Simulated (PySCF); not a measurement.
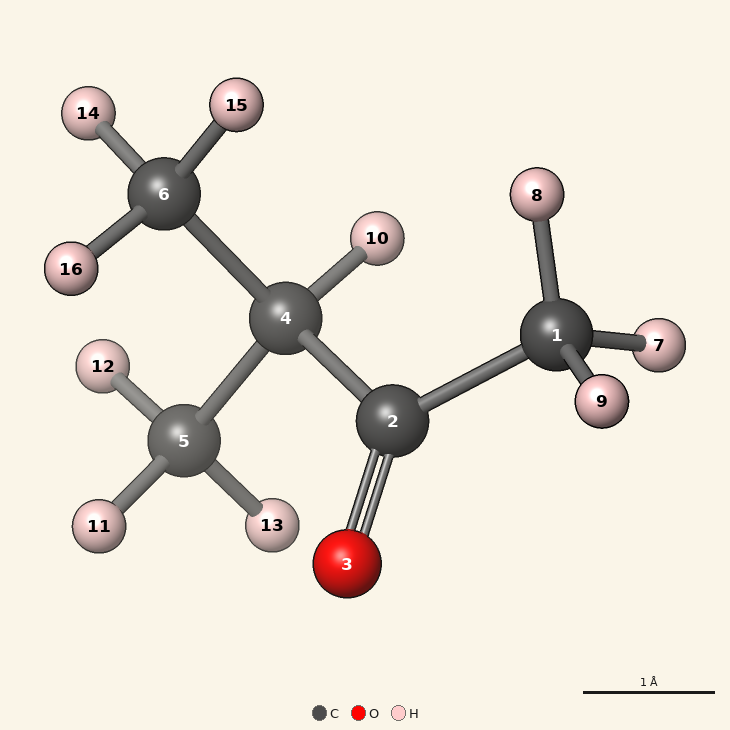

Orthographic view. Distant atoms are faded towards the background colour. The computed structure is the end point of a PBE0-D3(BJ)/def2-SVP optimisation. No frequency run is at hand to confirm it as a minimum.

Write a MOL file (V2000) with the atoms in numerical order, bonds sorted by atom number with the orders drawn, and coordinates in the frame of the picture: x right, y up, z towards the viewer, origin at the mean position.

```
C5H10O
                    3D

 16 15  0  0  0  0  0  0  0  0999 V2000
    1.8800    0.0000    1.0600 C   0  0  0  0  0  0  0  0  0  0  0  0
    0.6200   -0.6600    0.5500 C   0  0  0  0  0  0  0  0  0  0  0  0
    0.2800   -1.7500    0.9300 O   0  0  0  0  0  0  0  0  0  0  0  0
   -0.1900    0.1300   -0.4700 C   0  0  0  0  0  0  0  0  0  0  0  0
   -0.9700   -0.8100   -1.3900 C   0  0  0  0  0  0  0  0  0  0  0  0
   -1.1200    1.0800    0.2900 C   0  0  0  0  0  0  0  0  0  0  0  0
    2.6600   -0.0800    0.2900 H   0  0  0  0  0  0  0  0  0  0  0  0
    1.7300    1.0700    1.2600 H   0  0  0  0  0  0  0  0  0  0  0  0
    2.2300   -0.5100    1.9700 H   0  0  0  0  0  0  0  0  0  0  0  0
    0.5100    0.7400   -1.0700 H   0  0  0  0  0  0  0  0  0  0  0  0
   -1.6200   -1.4700   -0.7900 H   0  0  0  0  0  0  0  0  0  0  0  0
   -1.5900   -0.2400   -2.0900 H   0  0  0  0  0  0  0  0  0  0  0  0
   -0.3000   -1.4600   -1.9700 H   0  0  0  0  0  0  0  0  0  0  0  0
   -1.7000    1.6900   -0.4200 H   0  0  0  0  0  0  0  0  0  0  0  0
   -0.5700    1.7600    0.9500 H   0  0  0  0  0  0  0  0  0  0  0  0
   -1.8300    0.5100    0.9000 H   0  0  0  0  0  0  0  0  0  0  0  0
  1  2  1  0
  1  7  1  0
  1  8  1  0
  1  9  1  0
  2  3  2  0
  2  4  1  0
  4  5  1  0
  4  6  1  0
  4 10  1  0
  5 11  1  0
  5 12  1  0
  5 13  1  0
  6 14  1  0
  6 15  1  0
  6 16  1  0
M  END
```

The PBE0-D3(BJ)/def2-SVP geometry optimisation behind this (16 atoms in its input) took 78 s (wall time) on one thread (processor not recorded).
